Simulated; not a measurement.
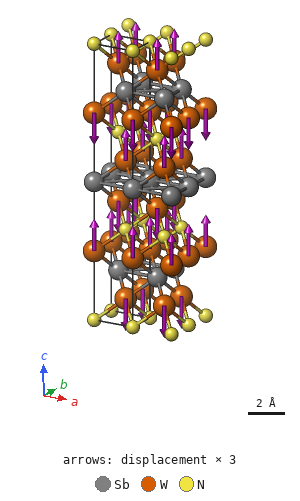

A relaxation of crystalline SbW₂N (a generated structure, set up in R-3m) (coarse preliminary run). The starting structure is drawn; purple arrows show the displacements (the part carried along by the change of the cell is left out), magnified 3 times.

A ball-and-stick model of the conventional cell (3 times the calculation's cell), repeated 2 × 2 × 1 with one cell outlined, seen slightly off an axis. Lengths and directions refer to the drawn axes.

Computed with DFT PBE, scalar-relativistic, plane waves, PAW.

Input
```yaml
crystal:
  lattice:
    - [1.6089274645, 0.9289147047, 5.254735095]
    - [-1.6089274645, 0.9289147047, 5.254735095]
    - [0.0, -1.8578294095, 5.254735095]
  atoms:
    - { symbol: Sb, position: [0.5, 0.5, 0.5] }
    - { symbol: W, position: [0.25, 0.25, 0.25] }
    - { symbol: W, position: [0.75, 0.75, 0.75] }
    - { symbol: "N", position: [0.0, 0.0, 0.0] }
basis:
  ecutwfc: 420
kpoints:
  mp_grid: { grid: [9, 9, 9] }
hamiltonian:
  xc: pbe
scf:
  occupations: { method: gaussian, width: 0.1 }
output:
  forces: true
  stress: true
  eigenvalues: true
relax:
  adjacent_minimum: "off"
  f_tol: 0.05
  max_steps: 80
  cell: { stress_tol: 0.5 }
```

Q: Atoms of which element are displaced furthest, and by how much?

A: Tungsten: up to 0.62 Å, against 0.00 Å for antimony.

Q: Describe the change and its energy.

A: Over 10 accepted moves (12 points after the start) the energy falls by 3181 meV per atom. Largest force component: 15 eV/Å at the start, 0.037 eV/Å at the end. Pressure: 137.92 GPa at the start and −0.04 GPa at the end. At 2 points the geometry stayed and the basis and grid were re-selected for the new cell (energy shift of 24.7 meV per atom at most each time). The largest moves relative to the cell, 0.62 Å, are those of W2 and W3. W2 goes along +c. Sb and N stay in place. The volume changes by +28.6 %, with a = b 3.218 → 3.290 Å (+2.3 %), c 15.764 → 19.393 Å (+23.0 %). Near-neighbour distances that change, for instance: W2–W3 3.218 → 4.850 Å, Sb1–W2 2.275 → 2.930 Å, W2–W3 (another image) 3.218 → 2.760 Å, W2–N4 2.275 → 2.147 Å. Bond angles that change, for instance: Sb1–W3–N4 180.0° → 158.2°, Sb1–W3–Sb1 90.0° → 68.3°, W2–N4–W3 90.0° → 80.0°. The space group stays R-3m (No. 166). The run took roughly 80 core-seconds on a shared host.
